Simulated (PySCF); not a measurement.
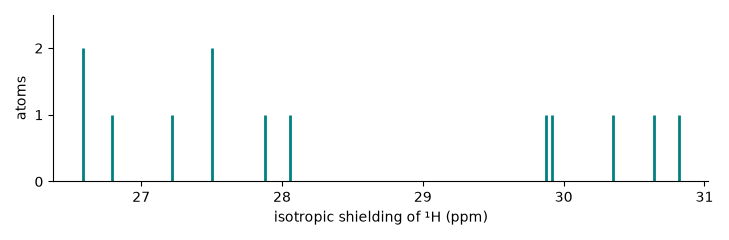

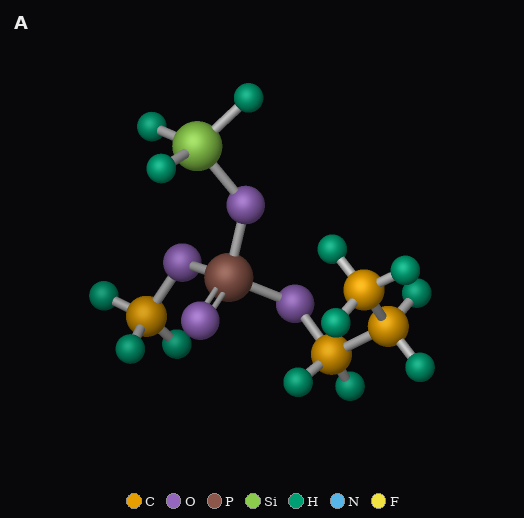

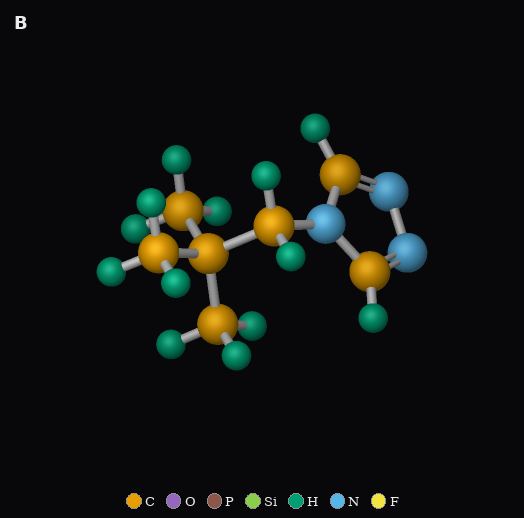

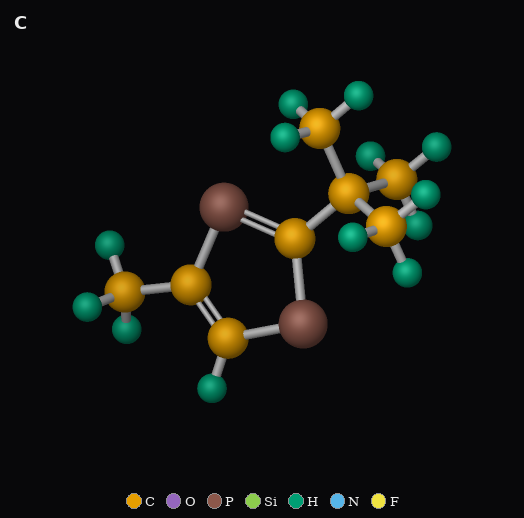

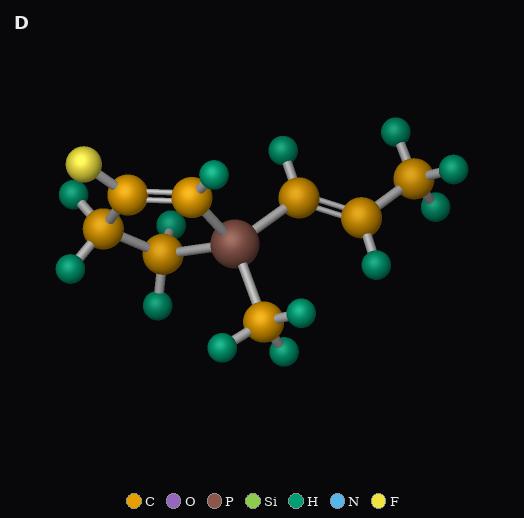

The sticks are computed shieldings of one of the molecules, for one fixed geometry (GFN2-xTB) with near-equal lines merged to their mean. Low shielding means a high chemical shift. Method: GIAO PBE0/pcSseg-1 NMR shielding, non-relativistic, gas phase (PySCF 2.14.0).

> Which molecule gives this pattern?

A, `CCCO[P@](=O)(OC)O[SiH3]`. Its 13 H atoms give lines at 26.59 (2 atoms), 26.79, 27.22, 27.51 (2 atoms), 27.88, 28.06, 29.87, 29.92, 30.35, 30.64, 30.82 ppm.

The geometry is semi-empirical. Around P, Si such bond lengths and angles can be off by a tenth of an ångström or more and by several degrees, and values that hang on the shape move with them.

Time and hardware: 4 timed runs behind this (PBE0/pcSseg-1 NMR shielding; inputs of 23 atoms) needed 56 to 77 s of wall time each, on one thread of Arm Neoverse V1. The hosts were shared with other jobs, which can slow a run.
